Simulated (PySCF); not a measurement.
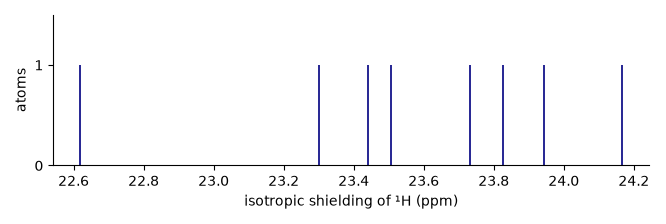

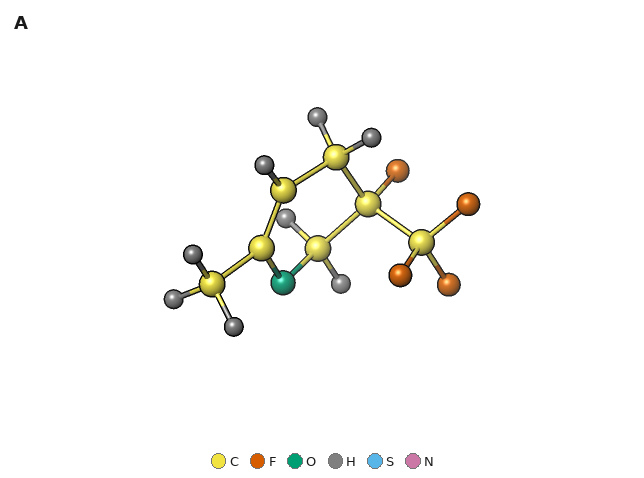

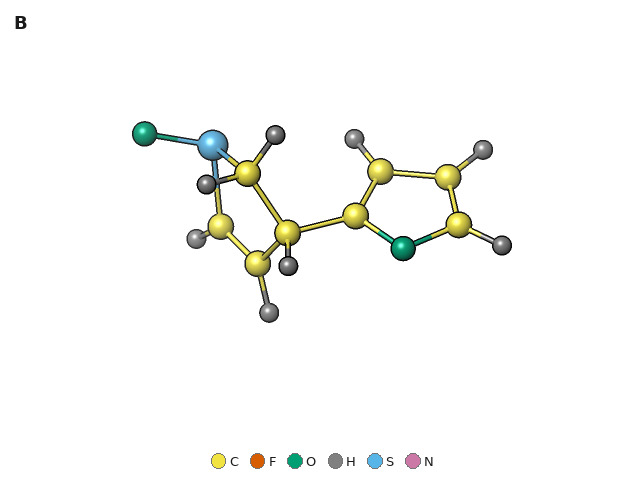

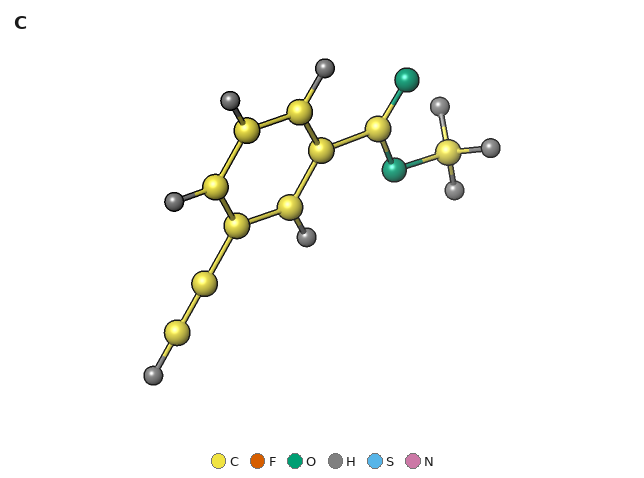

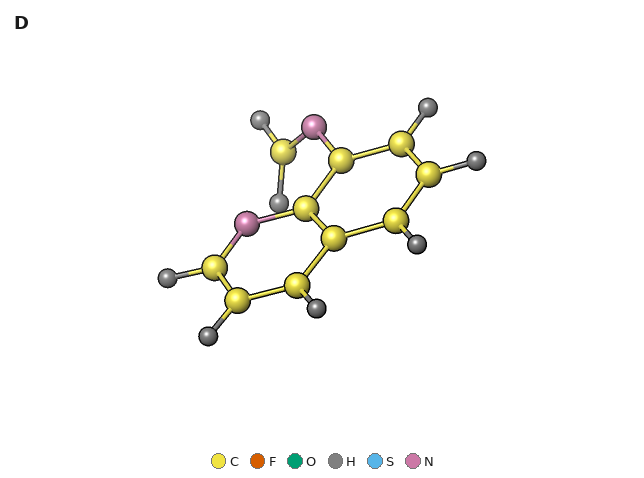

The sticks are computed shieldings of one of the molecules, for one fixed geometry (GFN2-xTB) with near-equal lines merged to their mean. Low shielding means a high chemical shift. Method: GIAO PBE0/pcSseg-1 NMR shielding, non-relativistic, gas phase (PySCF 2.14.0).

> Match the spectrum to a structure.

D, `C=Nc1cccc2cccnc12`. Its 8 H atoms give lines at 22.62, 23.30, 23.44, 23.51, 23.73, 23.83, 23.94, 24.17 ppm.

Run times: 4 timed runs behind this (PBE0/pcSseg-1 NMR shielding; inputs of 19 to 20 atoms) took 46 to 81 s of wall time each, on one thread (processor not recorded).
